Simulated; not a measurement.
# FHOSi (SMILES O[Si]F): what the fields show

```
atom    x (Å)    y (Å)    z (Å)
   F  -0.7537   1.2835  -1.9635
   O  -2.4061   0.1522  -0.4050
  Si  -1.6445   1.6022  -0.6192
   H  -2.2554  -0.5887  -1.0049
```

Geometry: B3LYP-D3(BJ)/6-311G**.

Theory: isolated molecule in a Gaussian basis; Kohn-Sham density functional theory, functional PBE0.

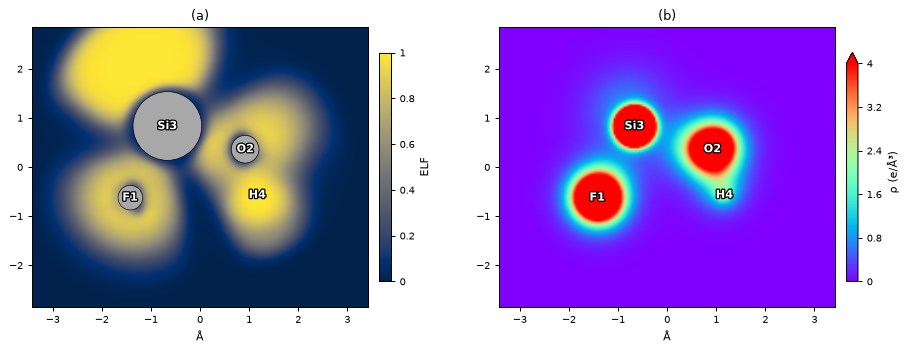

Figure 1. (a) electron localisation function; (b) electron density on the molecular plane. Grey discs cover the atomic cores in the ELF map.

Read the bonding off the picture.

Atoms in the plane: F, O, Si and H.
Si–F (1.64 Å): ρ at the midpoint is about 1.1 e/Å³; the ELF peaks at about 0.85 in the valence shell of F, 0.6 Å from its nucleus, and is about 0.55 at the midpoint.
Si–O (1.65 Å): ρ at the midpoint is about 1.1 e/Å³; the ELF peaks at about 0.90 between the atoms (a polar covalent bond).
O–H (0.97 Å): ρ is about 3.7 e/Å³ halfway; the ELF climbs to about 1 towards the hydrogen, as it does in any bond to H: an ordinary covalent bond to hydrogen.
The ELF also peaks beside F1, O2 and Si3, away from the bonds: lone-pair regions.

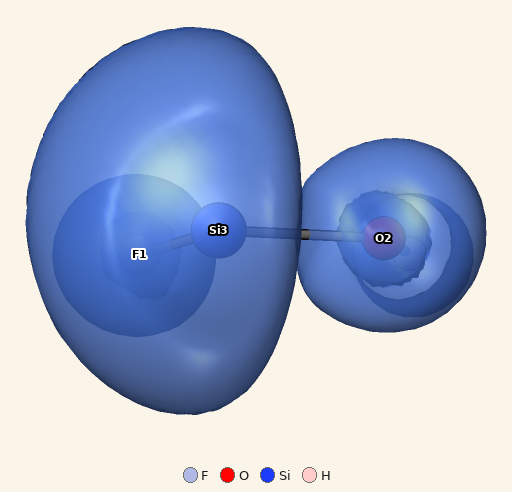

Figure 2. Isosurface of the ELF at 0.75 (blue), seen from one side. Only the valence region is drawn (cores and ρ < 0.01 e/Å³ removed).

What do the ELF domains correspond to?

The surface consists of one lobe on Si, pointing away from the bonds (lone pairs), one region wrapped around F (its lone pairs, merged into a ring or cap) and one joined region spread over several atoms (H, O), in which their bonds and any lone pairs are merged.

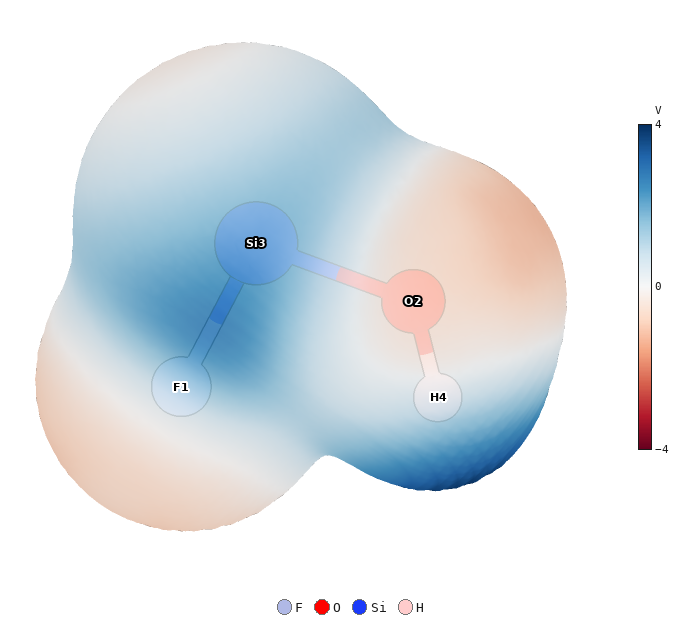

Figure 3. The electrostatic potential painted on the density surface at 0.004 e/bohr³, seen at a tilt; red is negative and blue positive.

Where is the surface potential most negative and most positive?

The most negative region (about −1.1 V) lies over O2, the most positive (about +3.9 V) over H4. O2 is a likely acceptor of a hydrogen bond.

What dipole moment does the calculation give?

Its dipole moment is 0.81 D.

The run behind this (4 atoms in its input) needed 7.2 s on one thread of AMD EPYC (Zen 3). Launch command: `dft run input.yaml --threads 1 --pin off --max-ram 2610MiB --events-out events.jsonl --progress --plain --runs-dir runs`. The host was shared, and the program was a development build.
